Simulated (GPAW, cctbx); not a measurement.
# Structure factors of KI by PBE, LDA and revPBE

KI, cubic, space group Fm3̄m (No. 225), a = 7.164 Å. The same cell was run with PBE, LDA and revPBE in GPAW, and the bars show how far three structure factors of the conventional cell lie from those by PBE. The geometry is the one relaxed with PBE. Core electrons are frozen as in free atoms.

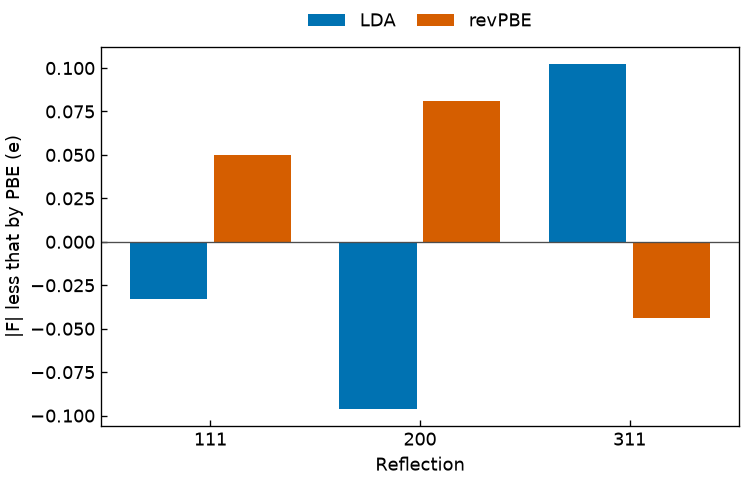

| functional | F(111) (e) | F(200) (e) | F(311) (e) |
| --- | --- | --- | --- |
| PBE | 127.164 | 248.674 | 110.151 |
| LDA | 127.131 | 248.578 | 110.253 |
| revPBE | 127.214 | 248.755 | 110.107 |

The largest difference is 0.102 e, by LDA on 311. For comparison, bonding itself changes |F| of 311 by −0.346 e with PBE, so the functional matters on that scale.

Values given without a source come from calculations.

Measured cost of the runs behind these results (KI), all on 1 thread of Intel Xeon at 2.80GHz (Skylake/Cascade Lake), shared host:

| program | run | level | atoms | k-mesh | cutoff | runs | wall time |
| --- | --- | --- | --- | --- | --- | --- | --- |
| GPAW | SCF and density | PBE | 2 | 5×5×5 | 450 eV | 1 | 14 s |
| cctbx | structure factors | – | – | – | – | 3 | 0.48 to 0.77 s each |
| GPAW | SCF and density | LDA | 2 | 5×5×5 | 450 eV | 1 | 10 s |
| GPAW | SCF and density | revPBE | 2 | 5×5×5 | 450 eV | 1 | 10 s |

Each time is that of one step. Some steps read the files of earlier runs, which need not all be listed here.
